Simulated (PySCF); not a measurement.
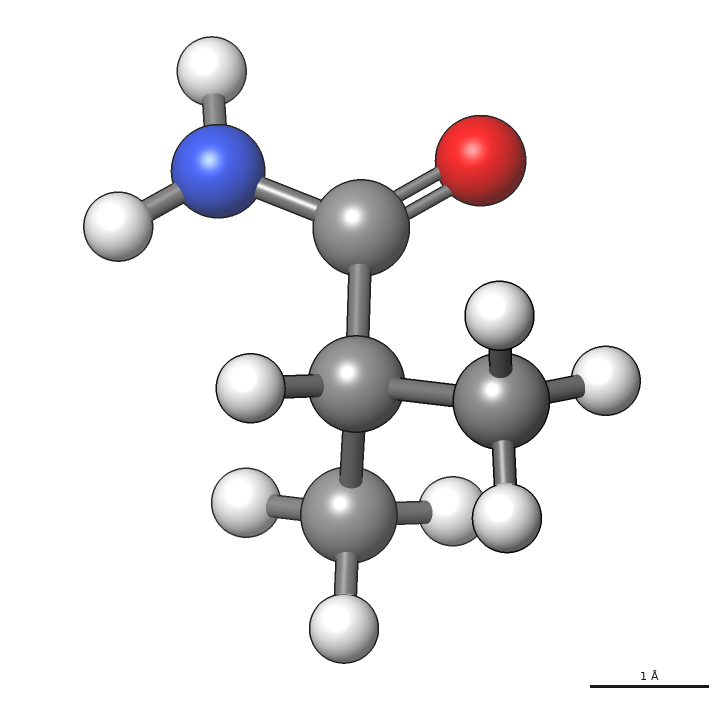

Rendered structure (ball-and-stick style). Multiple sticks mark multiple bonds (one Kekulé form). Colours: carbon grey, nitrogen blue, oxygen red, hydrogen white.

The geometry was computed by an optimisation with GFN2-xTB. No frequency run is at hand to confirm it as a minimum.

Description:

It has 15 atoms: 4 carbon, 9 hydrogen, 1 nitrogen and 1 oxygen (C4H9NO). SMILES: `CC(C)C(N)=O`. It has no ring. Among its groups: amide. This geometry has C1 symmetry. Coordination: 3 C tetrahedral; 1 C trigonal planar; 1 N trigonal planar.

More results for the same structure follow; atom numbers are the same in all pictures, views and colours differ.

### Shape

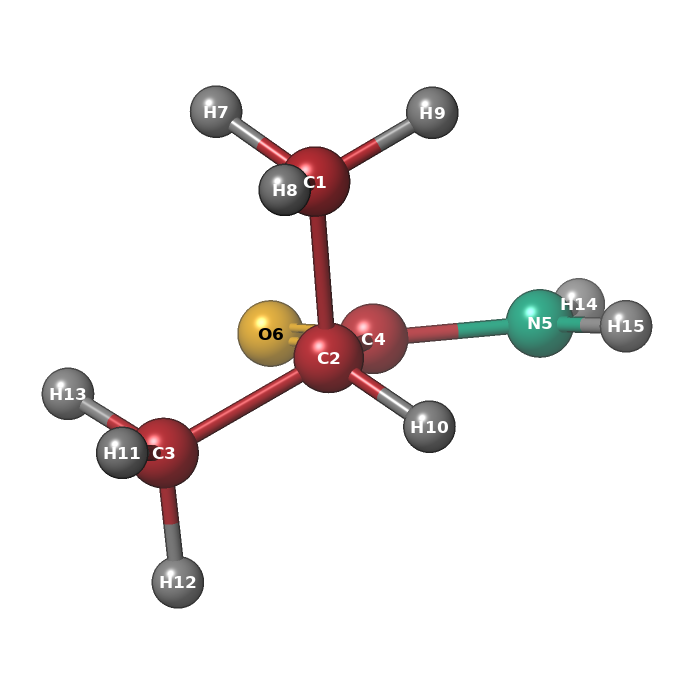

C4 lies behind C2. The molecule seen a little off the C2–C4 bond, C2 in front. Depth is shown by fading: the farther an atom, the more it takes the colour of the background. No frequency run is at hand to confirm it as a minimum.

What is the torsion angle C1–C2–C4–O6? The sign is positive where the front bond must turn clockwise to cover the back bond.

−93°, about perpendicular.

### Electronic properties

No frequency run is at hand to confirm it as a minimum. Method: PBE0/pcSseg-1, gas phase (PySCF 2.14.0).

Computed properties:

- dipole moment: 3.71 D
- HOMO energy (Kohn–Sham orbital): −7.23 eV
- LUMO energy (Kohn–Sham orbital): 0.88 eV
- HOMO–LUMO gap: 8.10 eV

### Charges

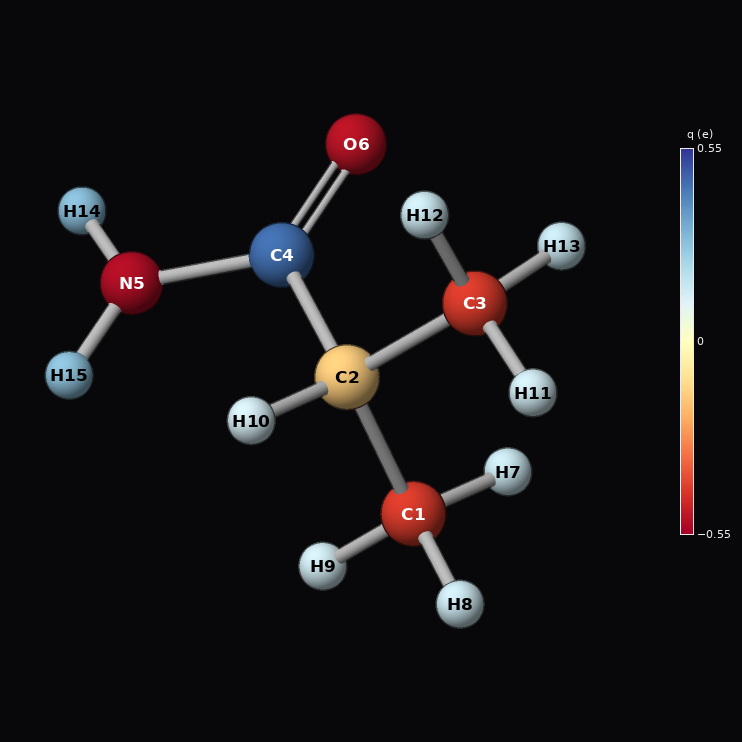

Atoms are coloured by their IAO charges. No frequency run is at hand to confirm it as a minimum. Level of theory: PBE0/pcSseg-1, gas phase (PySCF 2.14.0).

List the IAO charges.

```
atom  value (e)
  C1      −0.41
  C2      −0.15
  C3      −0.42
  C4       0.44
  N5      −0.51
  O6      −0.50
  H7       0.15
  H8       0.14
  H9       0.14
 H10       0.13
 H11       0.14
 H12       0.14
 H13       0.16
 H14       0.28
 H15       0.27
```

### NMR shielding

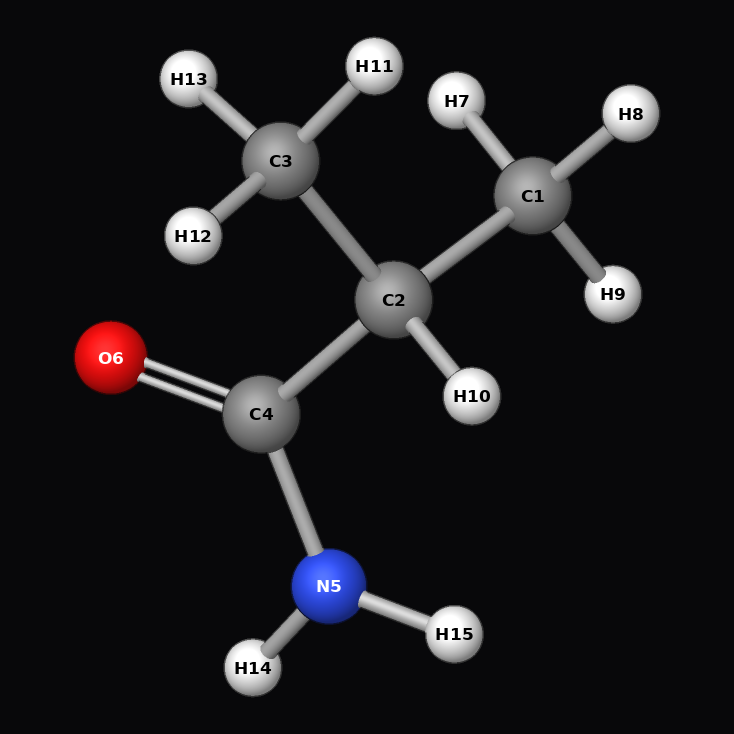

The questions are on isotropic NMR shieldings of the H atoms. No frequency run is at hand to confirm it as a minimum. Properties computed with GIAO PBE0/pcSseg-1 NMR shielding, non-relativistic, gas phase (PySCF 2.14.0).

Give the isotropic NMR shieldings of the H atoms atom by atom.

```tsv
atom	σ (ppm)
H7	30.50
H8	30.60
H9	30.47
H10	29.73
H11	31.08
H12	30.64
H13	29.97
H14	27.26
H15	27.01
```

### Bond orders

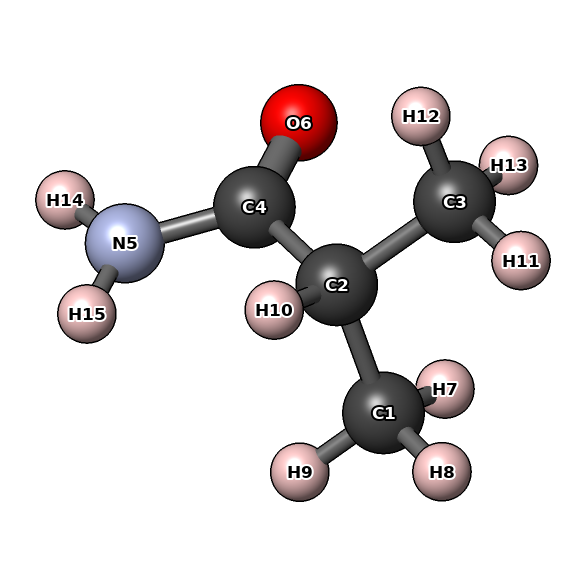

The thickness of each stick grows with its Mayer bond order. No frequency run is at hand to confirm it as a minimum. Level of theory: PBE0/pcSseg-1 (PySCF 2.14.0).

Which bond has the highest Mayer bond order?

C4–O6, 1.95, at a length of 1.209 Å.

List the Mayer bond orders of C1–C2, C1–H7, C1–H8, C1–H9, C2–C3, C2–C4, C2–H10, C3–H11, C3–H12, C3–H13, C4–N5, C4–O6, N5–H14, N5–H15.

```
  bond  Mayer order  length (Å)
 C1–C2         1.01       1.532
 C1–H7         0.96       1.087
 C1–H8         0.97       1.088
 C1–H9         0.96       1.088
 C2–C3         1.04       1.525
 C2–C4         0.90       1.526
C2–H10         0.94       1.095
C3–H11         0.96       1.087
C3–H12         0.97       1.087
C3–H13         0.95       1.087
 C4–N5         1.18       1.356
 C4–O6         1.95       1.209
N5–H14         0.93       1.007
N5–H15         0.94       1.004
```

The PBE0/pcSseg-1 NMR shielding run behind this (15 atoms in its input) needed 15 s (wall time) on one thread of Intel Xeon at 2.3 GHz, with a peak memory of 0.77 GiB. The host was shared with other jobs.
